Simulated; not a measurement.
# linear Pd chain: how converged is the conductance?

Wanted: the settings that a converged conductance needs.

Method: DFT PBE, plane waves, PAW; relaxation of a chain's period, in the first sound run; inputs show where later runs differ.

## Step 1: The starting structure

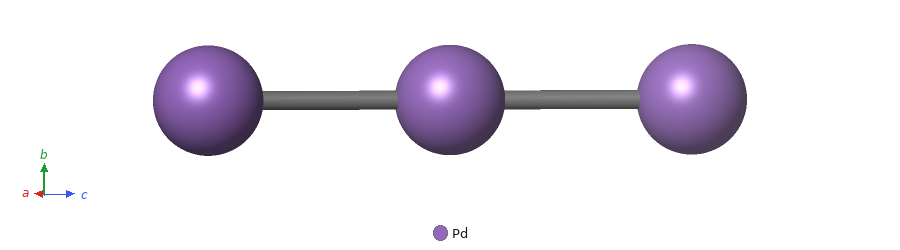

Start, viewed from the side, with the c axis across the page; palladium purple. 1×1×2 cells are drawn. Some periodic images of atoms are drawn too.

The cell holds 1 atom: 1 Pd. Cell: a = 7.500 Å, b = 7.500 Å, c = 2.585 Å, α = 90.0°, β = 90.0°, γ = 90.0°. Vacuum lies along a and b. The structure's axis is c.

## Step 2: Relaxing the period

Band widths follow the bond lengths, so the chain is relaxed first. The atoms and the third cell vector are free; the box across stays fixed as vacuum. Moments are seeded so that a magnetic state can form if it lies lower. A Fermi-Dirac smearing is set since the result may be a metal. The pressure printed is a third of the stress's trace over the whole box, vacuum included; only the stress along the axis is relaxed.

The input, input.yaml:

```yaml
crystal:
  lattice:
    - [7.5, 0.0, 0.0]
    - [0.0, 7.5, 0.0]
    - [0.0, 0.0, 2.5854]
  atoms:
    - { symbol: Pd, position: [0.5, 0.5, 0.0], spin: 0.6 }
magnetization:
  spin_polarized: true
kpoints:
  mp_grid: { grid: [1, 1, 31] }
scf:
  occupations: { method: fermi_dirac, width: 0.05 }
hamiltonian:
  xc: pbe
relax:
  cell: { fix: [a, b, alpha, beta, gamma] }
  max_steps: 60
```

Started as:

```console
$ dft run input.yaml --threads 4 --pin off --max-ram 8192MiB --backend cpu --events-out ev --progress --plain --runs-dir out
```

Numbers of over 12 decimals in the logs are rounded to 6 here.

Log:

```text
Engine: dft, x86_64-unknown-linux-gnu
Pseudopotentials: kind: paw
Pseudopotential: Pd, paw, valence charge 18, recommended cutoff 420 eV (normal), Pd.paw
Functional definition: PBE
  parameter kappa = 0.804
  parameter beta = 0.066725
  exchange = pbe_x(kappa = kappa, mu = beta*pi^2/3)
  correlation = pbe_c(beta = beta)
Crystal: 1 atoms, lattice volume = 145.429 Å³
Basis set: ecut = 420 eV, 2857 PW (Γ), exchange–correlation on 108×108×36 points (8 copies of the dense FFT grid, shifted against one another)
Bands: 14, of which v1, the nominal top of the filled ones, is band 9 counted from 1 (8 counted from 0)
Symmetry: 16 space group operations
Space group: P4/mmm (ITA 123), of the structure as read, at distance tolerance 5.3e-5 Å
Magnetic group: BNS 123.339 (UNI 999), of the structure as read, at distance tolerance 5.3e-5 Å
k-points: 16 of 31
Non-local potential: Pd, projectors of the file, l = 0: 2, l = 1: 2, l = 2: 2, l = 3: 1
PAW form: soft (Blöchl's): semilocal exchange-correlation on the pseudo side does not see the compensation charge
PAW one-centre angular grid: Pd, 590 points (default); XC on 64 Gauss nodes
Initial density: superposition of atomic densities (neutral atoms: chi_scale 0, normalization atom)
Starting moments: Σ|m| = 0.6 μB on 1 of 1 site
Initial wavefunctions: pseudopotential atomic-orbital guess
Functional: x = pbe(κ = 0.804, μ = 0.219515), c = pbe(β = 0.066725)
SCF iter   1: F=—  HF=-6971.238205 eV  |F-HF|=—  |Δ(HF+E_count)|=         —  Δρ=3.14e-2 (↑3.14e-2 ↓2.40e-2)  dr2=5.43e0  dr2_m=6.77e-2  M=0.385 μB ∫|m|=0.390 μB  β_m=0.30  ethr=3.10e-3  ⟨swp⟩=4.7  Hψ=2227  notcnv=0
preconditioner: auto → LDOS  [metal: Δε(μ)=0.059 eV  Ē_g=5.386 eV  σ=0.050 eV  W_gap=0.27  n_scr=20 (ndim 8)  ℏωp=9.7 eV  f_vac=0.746  D(μ)=2.64/eV (n_scr^D=12)]
spin=Collinear: LDOS preconditioning applied to the charge; magnetization (m = ρ↑ − ρ↓) channel mixes plain (no charge-response kernel on spin).
SCF iter   2: F=—  HF=-6970.623255 eV  |F-HF|=—  |Δ(HF+E_count)|=   6.15e-1  Δρ=1.70e-2 (↑1.70e-2 ↓1.61e-2)  dr2=1.97e0  dr2_m=2.61e-2  M=0.437 μB ∫|m|=0.441 μB  β_m=0.30  ethr=3.10e-3  ⟨swp⟩=2.3  Hψ=1023  notcnv=0  defer=8
SCF iter   3: F=—  HF=-6970.295689 eV  |F-HF|=—  |Δ(HF+E_count)|=   3.28e-1  Δρ=7.78e-3 (↑4.25e-3 ↓7.78e-3)  dr2=1.16e-1  dr2_m=1.62e-2  M=0.558 μB ∫|m|=0.558 μB  β_m=1.00  ethr=3.10e-3  ⟨swp⟩=2.2  Hψ=753  notcnv=0  defer=8
SCF iter   4: F=—  HF=-6970.314215 eV  |F-HF|=—  |Δ(HF+E_count)|=   1.85e-2  Δρ=3.92e-3 (↑1.74e-3 ↓3.92e-3)  dr2=4.83e-2  dr2_m=3.72e-3  M=0.641 μB ∫|m|=0.641 μB  β_m=1.00  ethr=6.42e-4  ⟨swp⟩=2.5  Hψ=965  notcnv=0  defer=8
SCF iter   5: F=—  HF=-6970.309803 eV  |F-HF|=—  |Δ(HF+E_count)|=   4.41e-3  Δρ=1.44e-3 (↑1.44e-3 ↓1.15e-3)  dr2=3.10e-3  dr2_m=4.27e-4  M=0.674 μB ∫|m|=0.675 μB  β_m=1.00  ethr=2.68e-4  ⟨swp⟩=2.5  Hψ=804  notcnv=0  defer=12
SCF iter   6: F=—  HF=-6970.315911 eV  |F-HF|=—  |Δ(HF+E_count)|=   6.11e-3  Δρ=3.87e-4 (↑3.87e-4 ↓3.19e-4)  dr2=1.60e-4  dr2_m=1.27e-4  M=0.691 μB ∫|m|=0.692 μB  β_m=0.30  ethr=1.72e-5  ⟨swp⟩=2.6  Hψ=782  notcnv=0  defer=12
Mixer restart at iter 6: flushing history
spin-set hold released at iteration 6 (site moments contracting): the magnetisation degrees of freedom join the quasi-Newton model from the next iteration; the mixer history was flushed
SCF iter   7: F=—  HF=-6970.317362 eV  |F-HF|=—  |Δ(HF+E_count)|=   1.45e-3  Δρ=3.47e-4 (↑3.47e-4 ↓3.21e-4)  dr2=5.80e-5  dr2_m=1.31e-4  M=0.695 μB ∫|m|=0.696 μB  β_m=0.65  ethr=8.90e-7  ⟨swp⟩=2.2  Hψ=623  notcnv=0  defer=12
SCF iter   8: F=—  HF=-6970.318908 eV  |F-HF|=—  |Δ(HF+E_count)|=   1.55e-3  Δρ=1.44e-4 (↑1.44e-4 ↓1.37e-4)  dr2=3.16e-6  dr2_m=2.47e-5  M=0.707 μB ∫|m|=0.708 μB  β_m=0.78  ethr=3.22e-7  ⟨swp⟩=2.0  Hψ=877  notcnv=0  defer=12
SCF iter   9: F=—  HF=-6970.318814 eV  |F-HF|=—  |Δ(HF+E_count)|=   9.39e-5  Δρ=9.66e-5 (↑3.21e-5 ↓9.66e-5)  dr2=1.49e-5  dr2_m=3.91e-6  M=0.709 μB ∫|m|=0.710 μB  β_m=0.76  ethr=1.76e-8  ⟨swp⟩=2.0  Hψ=856  notcnv=0  defer=12
SCF iter  10: F=—  HF=-6970.318812 eV  |F-HF|=—  |Δ(HF+E_count)|=   1.42e-6  Δρ=1.24e-5 (↑6.28e-6 ↓1.24e-5)  dr2=2.00e-7  dr2_m=9.16e-8  M=0.709 μB ∫|m|=0.710 μB  β_m=0.88  ethr=1.76e-8  ⟨swp⟩=2.0  Hψ=692  notcnv=0  defer=12
SCF iter  11: F=—  HF=-6970.318813 eV  |F-HF|=—  |Δ(HF+E_count)|=   3.24e-7  Δρ=5.33e-6 (↑3.36e-6 ↓5.33e-6)  dr2=3.14e-8  dr2_m=1.69e-8  M=0.709 μB ∫|m|=0.710 μB  β_m=0.94  ethr=5.56e-10  ⟨swp⟩=4.0  Hψ=1304  notcnv=0
SCF iter  12: F=-6970.318813 eV  HF=-6970.318813 eV  |F-HF|=1.25e-9  |Δ(HF+E_count)|=   4.60e-8  Δρ=1.05e-6 (↑5.23e-7 ↓1.05e-6)  dr2=2.06e-9  dr2_m=4.41e-10  M=0.709 μB ∫|m|=0.710 μB  ethr=1.74e-10  ⟨swp⟩=3.7  Hψ=1181  notcnv=0
SCF 1 converged in 12 iterations: F = -6970.318813 eV  dr2 = 2.06e-9
  greatest PAW one-centre occupation: 1.000 electrons in one spin orbital (limit 2), on the Pd atom at site 0 (counted from 0), in its partial waves of l = 0
relax step   1: F+E_penalty+E_count = -6970.31881275 eV  Δ(F+E_penalty+E_count) = +0.000e0 eV  max|allowed force component| = 0.000e0 eV/Å  Δτ_max = 0.0000 Å  P = -0.748 GPa  Ω = 145.429 Å³  fix = [a, b, alpha, beta, gamma]  reactions: a -0.120, b -0.120 GPa  (12 SCF iters, dr2 threshold 1.00e-7 eV, accepted)
Crystal: 1 atoms, lattice volume = 140.523 Å³
Basis set: ecut = 420 eV, 2753 PW (Γ), exchange–correlation on 108×108×36 points (8 copies of the dense FFT grid, shifted against one another)
Initial density: handed on by an earlier stage of this run
Starting moments: Σ|m| = 0.6 μB on 1 of 1 site; this step starts from the density that it was given
Initial wavefunctions: those handed on with the density
iter 1 solved again at ethr=1.40e-4 eV; its pass at ethr=3.10e-3 eV (dr2=2.52e-2 eV) is discarded
SCF iter   1: F=—  HF=-6970.370180 eV  |F-HF|=—  |Δ(HF+E_count)|=         —  Δρ=2.03e-3 (↑1.64e-3 ↓2.03e-3)  dr2=2.48e-2  dr2_m=1.09e-4  M=0.703 μB ∫|m|=0.703 μB  β_m=0.30  ethr=1.40e-4  ⟨swp⟩=1.0  Hψ=2798  notcnv=0
preconditioner: auto → LDOS  [metal: Δε(μ)=0.019 eV  Ē_g=6.900 eV  σ=0.050 eV  W_gap=0.09  n_scr=20 (ndim 8)  ℏωp=9.9 eV  f_vac=0.724  D(μ)=2.15/eV (n_scr^D=8)]
spin=Collinear: LDOS preconditioning applied to the charge; magnetization (m = ρ↑ − ρ↓) channel mixes plain (no charge-response kernel on spin).
SCF iter   2: F=—  HF=-6970.367258 eV  |F-HF|=—  |Δ(HF+E_count)|=   2.92e-3  Δρ=1.20e-3 (↑8.66e-4 ↓1.20e-3)  dr2=8.44e-3  dr2_m=6.08e-5  M=0.702 μB ∫|m|=0.702 μB  β_m=0.48  ethr=1.38e-4  ⟨swp⟩=2.0  Hψ=576  notcnv=0
[...]
SCF iter   5: F=—  HF=-6970.377584 eV  |F-HF|=—  |Δ(HF+E_count)|=   7.25e-4  Δρ=9.29e-4 (↑9.29e-4 ↓7.97e-4)  dr2=3.47e-5  dr2_m=9.24e-4  M=0.445 μB ∫|m|=0.445 μB  β_m=0.19  ethr=5.55e-7  ⟨swp⟩=2.2  Hψ=818  notcnv=0
SCF iter   6: F=—  HF=-6970.378361 eV  |F-HF|=—  |Δ(HF+E_count)|=   7.77e-4  Δρ=7.08e-4 (↑7.08e-4 ↓6.90e-4)  dr2=1.70e-6  dr2_m=6.07e-4  M=0.393 μB ∫|m|=0.393 μB  β_m=0.22  ethr=1.93e-7  ⟨swp⟩=2.0  Hψ=896  notcnv=0
SCF iter   7: F=—  HF=-6970.378794 eV  |F-HF|=—  |Δ(HF+E_count)|=   4.33e-4  Δρ=4.81e-4 (↑4.81e-4 ↓4.17e-4)  dr2=7.23e-5  dr2_m=2.02e-4  M=0.341 μB ∫|m|=0.342 μB  β_m=0.66  ethr=9.43e-9  ⟨swp⟩=3.5  Hψ=1219  notcnv=0
SCF iter   8: F=—  HF=-6970.379080 eV  |F-HF|=—  |Δ(HF+E_count)|=   2.86e-4  Δρ=3.67e-4 (↑3.67e-4 ↓2.67e-4)  dr2=8.63e-5  dr2_m=2.24e-5  M=0.169 μB ∫|m|=0.170 μB  β_m=0.83  ethr=9.43e-9  ⟨swp⟩=3.8  Hψ=1266  notcnv=0
SCF iter   9: F=—  HF=-6970.379175 eV  |F-HF|=—  |Δ(HF+E_count)|=   9.52e-5  Δρ=1.63e-4 (↑9.24e-5 ↓1.63e-4)  dr2=9.23e-6  dr2_m=1.96e-5  M=0.205 μB ∫|m|=0.206 μB  β_m=0.81  ethr=9.43e-9  ⟨swp⟩=3.0  Hψ=1068  notcnv=0
SCF iter  10: F=—  HF=-6970.379252 eV  |F-HF|=—  |Δ(HF+E_count)|=   7.70e-5  Δρ=1.18e-4 (↑5.72e-5 ↓1.18e-4)  dr2=5.89e-6  dr2_m=8.58e-6  M=0.241 μB ∫|m|=0.242 μB  β_m=0.91  ethr=9.43e-9  ⟨swp⟩=3.2  Hψ=976  notcnv=0
SCF iter  11: F=—  HF=-6970.379276 eV  |F-HF|=—  |Δ(HF+E_count)|=   2.40e-5  Δρ=3.11e-5 (↑4.38e-6 ↓3.11e-5)  dr2=8.22e-7  dr2_m=3.22e-7  M=0.267 μB ∫|m|=0.267 μB  β_m=0.95  ethr=9.43e-9  ⟨swp⟩=2.9  Hψ=838  notcnv=0
SCF iter  12: F=—  HF=-6970.379275 eV  |F-HF|=—  |Δ(HF+E_count)|=   7.48e-7  Δρ=2.23e-5 (↑1.91e-5 ↓2.23e-5)  dr2=2.59e-8  dr2_m=5.24e-7  M=0.275 μB ∫|m|=0.276 μB  β_m=0.98  ethr=5.56e-10  ⟨swp⟩=3.0  Hψ=1751  notcnv=0
iter 13 did not close the SCF: its close was put off for a magnetic moment that had not settled (scf_convergence_deferred on its scf_iter line)
SCF iter  13: F=-6970.379276 eV  HF=-6970.379276 eV  |F-HF|=6.17e-9  |Δ(HF+E_count)|=   1.13e-6  Δρ=3.68e-6 (↑3.68e-6 ↓3.63e-6)  dr2=6.47e-10  dr2_m=1.64e-8  M=0.271 μB ∫|m|=0.271 μB  β_m=0.99  ethr=1.44e-10  ⟨swp⟩=4.6  Hψ=1422  notcnv=0
SCF iter  14: F=-6970.379276 eV  HF=-6970.379276 eV  |F-HF|=4.73e-11  |Δ(HF+E_count)|=   3.67e-8  Δρ=3.24e-7 (↑3.16e-7 ↓3.24e-7)  dr2=1.54e-11  dr2_m=1.18e-10  M=0.270 μB ∫|m|=0.270 μB  ethr=3.59e-12  ⟨swp⟩=1.0  Hψ=1572  notcnv=0
SCF 3 converged in 14 iterations: F = -6970.379276 eV  dr2 = 1.54e-11
relax step   3: F+E_penalty+E_count = -6970.37927649 eV  Δ(F+E_penalty+E_count) = -1.341e-2 eV  max|allowed force component| = 0.000e0 eV/Å  Δτ_max = 0.0000 Å  P = -0.080 GPa  Ω = 136.010 Å³  energy of the carried Pulay correction = +7.956e-4 eV  fix = [a, b, alpha, beta, gamma]  reactions: a -0.134, b -0.134 GPa  (14 SCF iters, dr2 threshold 1.00e-7 eV, accepted)
Initial wavefunctions: pseudopotential atomic-orbital guess (no wavefunctions were taken with the density)
iter 1 solved again at ethr=1.46e-7 eV; its pass at ethr=3.10e-3 eV (dr2=2.64e-5 eV) is discarded
SCF iter   1: F=—  HF=-6970.378176 eV  |F-HF|=—  |Δ(HF+E_count)|=         —  Δρ=7.22e-5 (↑7.22e-5 ↓6.56e-5)  dr2=4.30e-6  dr2_m=2.19e-8  M=0.270 μB ∫|m|=0.270 μB  β_m=0.30  ethr=1.46e-7  ⟨swp⟩=3.2  Hψ=3702  notcnv=0
preconditioner: auto → LDOS  [metal: Δε(μ)=0.119 eV  Ē_g=7.272 eV  σ=0.050 eV  W_gap=0.46  n_scr=20 (ndim 8)  ℏωp=10.1 eV  f_vac=0.721  D(μ)=2.68/eV (n_scr^D=20)]
spin=Collinear: LDOS preconditioning applied to the charge; magnetization (m = ρ↑ − ρ↓) channel mixes plain (no charge-response kernel on spin).
SCF iter   2: F=—  HF=-6970.378178 eV  |F-HF|=—  |Δ(HF+E_count)|=   2.19e-6  Δρ=4.89e-5 (↑4.89e-5 ↓4.32e-5)  dr2=1.92e-6  dr2_m=1.98e-8  M=0.270 μB ∫|m|=0.270 μB  β_m=0.54  ethr=2.39e-8  ⟨swp⟩=2.1  Hψ=681  notcnv=0
SCF iter   3: F=—  HF=-6970.378177 eV  |F-HF|=—  |Δ(HF+E_count)|=   7.75e-7  Δρ=9.17e-6 (↑9.17e-6 ↓8.05e-6)  dr2=7.21e-8  dr2_m=1.82e-9  M=0.270 μB ∫|m|=0.270 μB  β_m=0.60  ethr=1.06e-8  ⟨swp⟩=2.7  Hψ=749  notcnv=0
SCF iter   4: F=—  HF=-6970.378178 eV  |F-HF|=—  |Δ(HF+E_count)|=   1.69e-7  Δρ=1.57e-6 (↑1.57e-6 ↓1.50e-6)  dr2=7.09e-9  dr2_m=3.02e-10  M=0.270 μB ∫|m|=0.270 μB  β_m=0.78  ethr=4.00e-10  ⟨swp⟩=2.7  Hψ=764  notcnv=0
SCF iter   5: F=—  HF=-6970.378178 eV  |F-HF|=—  |Δ(HF+E_count)|=   2.75e-8  Δρ=3.78e-7 (↑3.78e-7 ↓2.00e-7)  dr2=4.15e-10  dr2_m=5.08e-11  M=0.270 μB ∫|m|=0.270 μB  β_m=0.85  ethr=3.94e-11  ⟨swp⟩=2.1  Hψ=628  notcnv=0
SCF iter   6: F=—  HF=-6970.378178 eV  |F-HF|=—  |Δ(HF+E_count)|=   5.64e-8  Δρ=1.52e-7 (↑1.52e-7 ↓9.61e-8)  dr2=2.56e-11  dr2_m=1.22e-11  M=0.270 μB ∫|m|=0.270 μB  β_m=0.92  ethr=2.31e-12  ⟨swp⟩=2.0  Hψ=597  notcnv=0
SCF iter   7: F=-6970.378178 eV  HF=-6970.378178 eV  |F-HF|=0.00e0  |Δ(HF+E_count)|=  2.73e-11  Δρ=6.65e-8 (↑6.65e-8 ↓6.44e-8)  dr2=1.39e-12  dr2_m=4.11e-12  M=0.270 μB ∫|m|=0.270 μB  ethr=1.00e-12  ⟨swp⟩=5.0  Hψ=1627  notcnv=0
SCF 4 converged in 7 iterations: F = -6970.378178 eV  dr2 = 1.39e-12
relax step   4: F+E_penalty+E_count = -6970.37817762 eV  Δ(F+E_penalty+E_count) = +1.099e-3 eV  max|allowed force component| = 0.000e0 eV/Å  Δτ_max = 0.0000 Å  P = -0.076 GPa  Ω = 136.010 Å³  fix = [a, b, alpha, beta, gamma]  reactions: a -0.131, b -0.131 GPa  stress off target by 3.42e-2 GPa on what of the cell is left free  SCF on the basis re-selected at this cell (its energy is not comparable with the rows above)  (7 SCF iters)
basis re-selected at this cell: Δ(F+E_penalty+E_count) = +1.099e-3 eV, ΔP = +0.004 GPa vs the last step (what re-selecting the basis moved, of the pressure what is left beyond the Pulay correction that the steps carried, after the strain that the cell walked since its last selection, with what the two solves' SCF thresholds leave and, on support functions, any second-order correction that the steps lacked; it is no measure of the basis error at this ecutwfc). This SCF's stress stands 3.42e-2 GPa from its target on what of the cell is left free (relax.cell.stress_tol is 5.00e-2 GPa) and its largest allowed force component is 0.00e0 eV/Å (relax.f_tol is 1.00e-2 eV/Å): [rest of the remark cut]
SCF converged after 7 iterations
Magnetization: 0.2697 μB (9.1349 up, 8.8651 down)
Absolute magnetization: 0.2703 μB (∫|ρ↑−ρ↓|, with the PAW one-centre terms)
Spin contamination: 0.0012 ħ² per cell (⟨S²⟩ above its minimum at these occupations)
Per-site moments (μB) at R_I (Å): [(0.237014, 0.997404)]
Free energy (F): -6970.378178 eV
Harris-Foulkes:  -6970.378178 eV  (|F-HF|=0.00e0)
Internal energy: -6970.356103 eV  (E = F + TS)
E sigma→0 (E₀):  -6970.367140 eV
Entropy (-TS):   -0.022075 eV (-22.075 meV/atom)
Fermi energy:    -2.642310 eV
--- Per-component energies (eV) ---
  E_band       = -523.753813
  E_kinetic    = 514.745257
  E_local      = -5718.898387  (includes V_loc(G=0)·N_el)
  E_nonlocal   = 219.584719
  E_hartree    = 2500.481227
  E_xc         = -165.853786
  E_vxc        = -207.531551  (∫ρ·V_xc dr)
  E_paw        = -3752.208108  (= ΣΔE_a)
  E_vpaw       = -332.616467  (= ΣTr[D̂ρ^β])
  E_aug_tail   = 0.000212  (compensation charges beyond the density's cutoff)
  E_ewald      = -568.207238
  E_smearing   = -0.022075  (= −TS)
  E_closure    = -0.000000  (closes the sum)
  Σ components = -6970.378178   (vs F -6970.378178, Δ=0.00e0)
--- Forces (eV/Å), atoms counted from 1 ---
  atom   1  Pd     0.00000000    -0.00000000     0.00000000
  max |Σ_I F_I| component: 1.26e-28 eV/Å
--- Stress (GPa, compression-positive) ---
       -0.130862       0.000000       0.000000
        0.000000      -0.130862       0.000000
        0.000000       0.000000       0.034158
  P = ⅓ Tr σ = -0.0759 GPa (-0.759 kbar)
--- Relaxed structure (3 steps of the walk, 3 accepted, 1 SCFs on fresh bases) ---
  F+E_penalty+E_count = -6970.37817762 eV   max|allowed force component| = 0.000e0 eV/Å   (the final SCF, on the basis selected at the relaxed cell)
  cell:  # Å, volume = 136.0096 Å³
    - [7.5, 0.0, 0.0]
    - [0.0, 7.5, 0.0]
    - [0.0, 0.0, 2.417948]
  atoms:
    - { symbol: Pd, position: [0.5, 0.5, 0.0] }
```

The job ended after 4.5 s (4 threads of Intel Xeon Platinum 8375C at 2.90GHz (Ice Lake), shared host; peak memory 0.48 GiB).

Relaxation path:

| step | energy less that of the first step (eV) | largest force component (eV/Å) | pressure (GPa) | volume (Å³) |
| --- | --- | --- | --- | --- |
| 1 | 0.0000 | 0.0000 | -0.75 | 145.43 |
| 2 | -0.0471 | 0.0000 | -0.41 | 140.52 |
| 3 | -0.0605 | 0.0000 | -0.08 | 136.01 |
| 4* | -0.0594 | 0.0000 | -0.08 | 136.01 |

Relaxation steps marked * repeat the geometry before them on a plane-wave basis chosen anew for their cell, so energy and pressure can jump there.

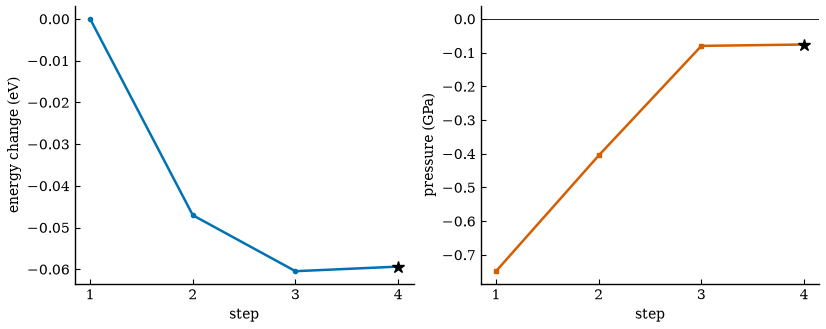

Energy and pressure along the relaxation. Stars mark steps on a basis chosen anew.

| cell as run | before | after | change |
| --- | --- | --- | --- |
| c (Å) | 2.585 | 2.418 | -6.5 % |

Final coordinates:

```xyz
1
Lattice="7.5000 0.0000 0.0000 0.0000 7.5000 0.0000 0.0000 0.0000 2.4179" Properties=species:S:1:pos:R:3
Pd    3.7500    3.7500    0.0000
```

Numbers from this step:

```
energy at zero smearing    : -6970.3671 eV
total moment               : 0.2697 μB
absolute moment            : 0.2703 μB
cell length along the wire : 2.418 Å
```

Site moment by atom:

| atom | site moment (μB) |
| --- | --- |
| Pd1 | 0.237 |

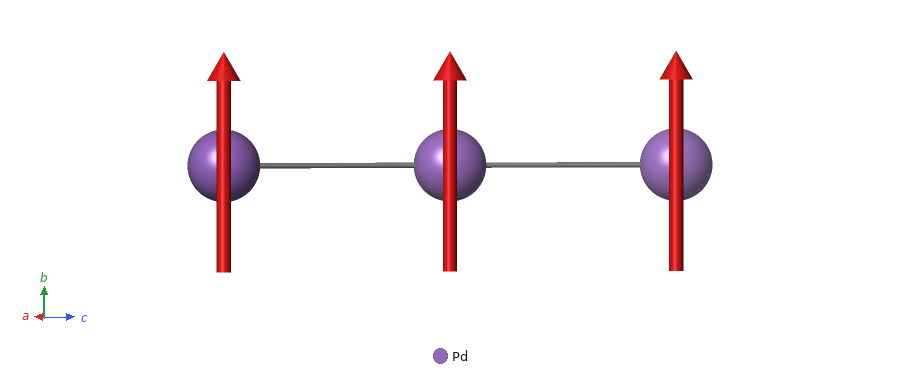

Site moment as arrows, the longest 0.237 μB. Up and down stand for the sign. Arrows give size and sign along the axis of quantisation, drawn up and down the page. 1×1×2 cells are drawn. Some periodic images of atoms are drawn too.

The cell's length comes to 2.418 Å with an absolute moment of 0.27 μB a cell.

(Continued in part 2 of 4.)

[Logs are printed without paths, hosts, clocks, repeated set-up lines and the standing remarks that a program may print on its own settings, such as how far it seeks lower states.]

[Hosts, paths, dates, database ids (printed as entryN), source tags and the programs' standing remarks are cut or masked in the printed files.]
